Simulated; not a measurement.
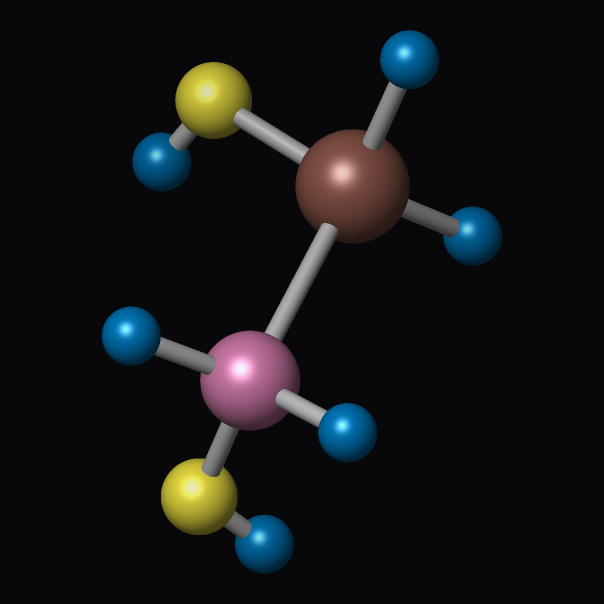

The picture shows a molecular structure as a ball-and-stick model. Colours: oxygen yellow, silicon pink, tin brown, hydrogen blue.

The computed structure is the end point of a PBE0-D4/def2-TZVP optimisation.

**Count the atoms of each element.**

H6O2SiSn, 10 atoms: 6 hydrogen, 2 oxygen, 1 silicon and 1 tin.

**What is its SMILES?**

O[SiH2][SnH2][OH]

**How many atoms are distinct by symmetry?**

10: 1 O, 1 Si, 1 Sn, 1 O, 1 H, 1 H, 1 H, 1 H, 1 H, 1 H.

**Name functional groups in it.**

Among them: Si–H bond, Si–O bond.

The parts below concern this one geometry. Atoms keep their numbers from picture to picture.

Geometry

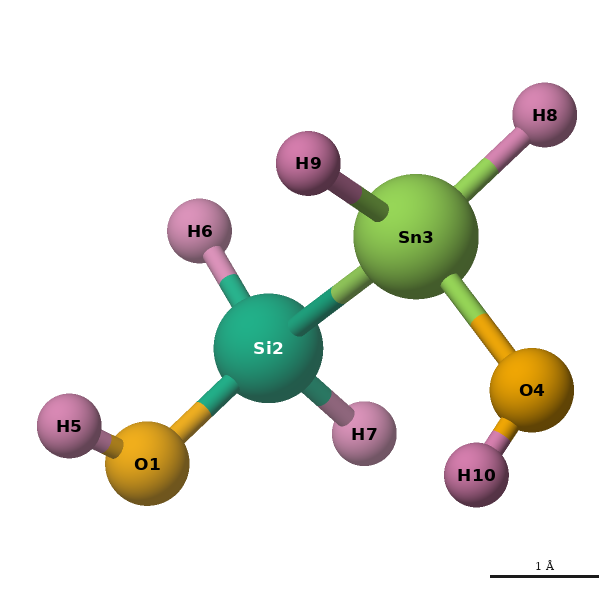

**Describe the coordination of atom 1.**

O1 has 2 neighbours (Si2 at 1.65, H5 at 0.96 Å); the arrangement is bent.

**Describe the coordination of atom 3.**

Sn3 has 4 neighbours (Si2 at 2.58, O4 at 1.98, H8 at 1.71, H9 at 1.72 Å); the arrangement is tetrahedral.

**What is the geometry at O4?**

O4 has 2 neighbours (Sn3 at 1.98, H10 at 0.96 Å); the arrangement is bent.

**What is the geometry at Si2?**

Si2 has 4 neighbours (O1 at 1.65, Sn3 at 2.58, H6 at 1.49, H7 at 1.48 Å); the arrangement is tetrahedral.

**What is the dihedral angle O1–Si2–Sn3–O4?**

66° in size, that is gauche.

Vibrations

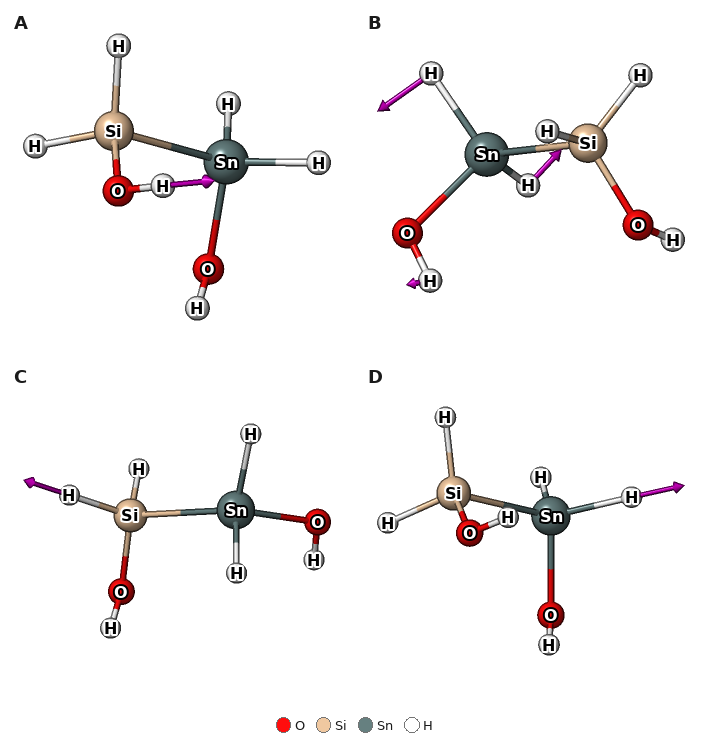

4 normal modes of one molecule or complex, as arrows. Harmonic vibrations computed with RKS PBE0-D4/def2-TZVP, core potentials on Sn at a stationary point of the same level.

**Match the panels to the wavenumbers 534 cm⁻¹, 1892 cm⁻¹, 2185 cm⁻¹, 3923 cm⁻¹.**

A: 3923 cm⁻¹, O–H stretching
B: 534 cm⁻¹, H–Sn–O bending
C: 2185 cm⁻¹, Si–H stretching
D: 1892 cm⁻¹, Sn–H stretching

Levels of theory compared

Program: an electronic-structure code.

At this fixed geometry, give dipole (D), HOMO–LUMO gap (eV) at these levels: B3LYP-D4/def2-TZVPP; PBE-D4/def2-TZVPP; r2SCAN-D4/def2-TZVPP; ωB97M-V/def2-TZVPP.

```json
{"level": "B3LYP-D4/def2-TZVPP", "dipole (D)": "2.76", "HOMO–LUMO gap (eV)": "6.06"}
{"level": "PBE-D4/def2-TZVPP", "dipole (D)": "2.61", "HOMO–LUMO gap (eV)": "4.42"}
{"level": "r2SCAN-D4/def2-TZVPP", "dipole (D)": "2.71", "HOMO–LUMO gap (eV)": "5.02"}
{"level": "ωB97M-V/def2-TZVPP", "dipole (D)": "2.81", "HOMO–LUMO gap (eV)": "10.13"}
```

Charges

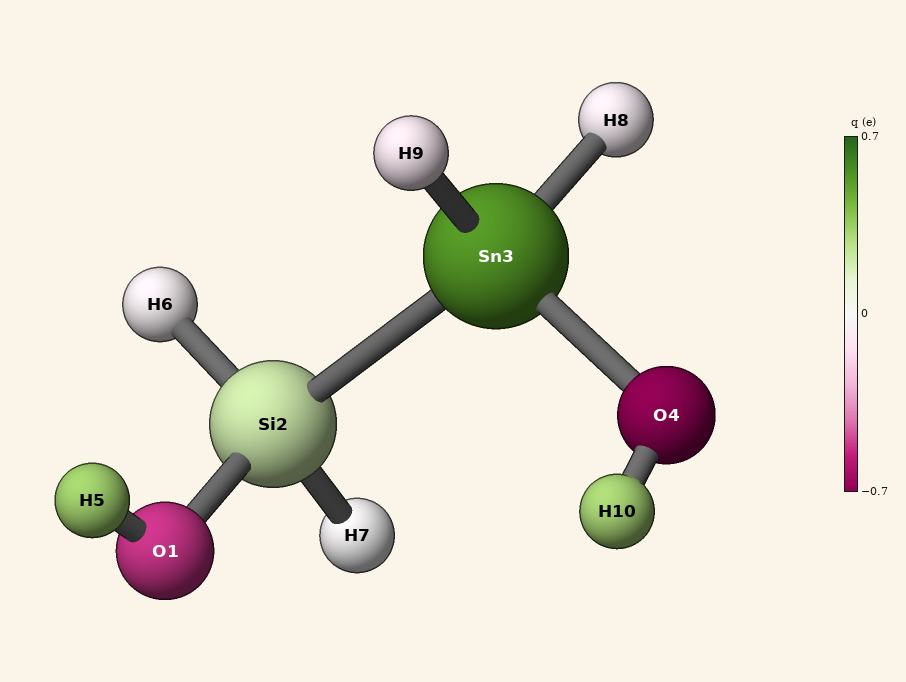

Atoms are coloured by their Mulliken charges. Properties computed with RKS PBE0-D4/def2-TZVP, core potentials on Sn.

**Which atom carries the highest charge (most positive or least negative)?**

Sn3 (0.53 e).

**And the lowest?**

O4 (−0.69 e).

Give the Mulliken charges atom by atom.

```csv
atom,value (e)
O1,−0.52
Si2,0.21
Sn3,0.53
O4,−0.69
H5,0.33
H6,−0.03
H7,−0.01
H8,−0.05
H9,−0.07
H10,0.31
```

Mulliken values depend strongly on the basis set and can even reverse the polarity of a bond.

Wall time of the runs with 10 atoms in the input: PBE-D4/def2-TZVPP single point, 1.8 s; r2SCAN-D4/def2-TZVPP single point, 3.5 s; B3LYP-D4/def2-TZVPP single point, 3.5 s; wB97M-V/def2-TZVPP single point, 9 s; PBE0-D4/def2-TZVP relaxation, 45 s; PBE0-D4/def2-TZVP vibrational analysis, 81 s. They ran on 4 threads of Arm Neoverse V2 (where recorded). Each time covers all that its run computed. Some hosts were shared, so the times are rough. The program was a development build.
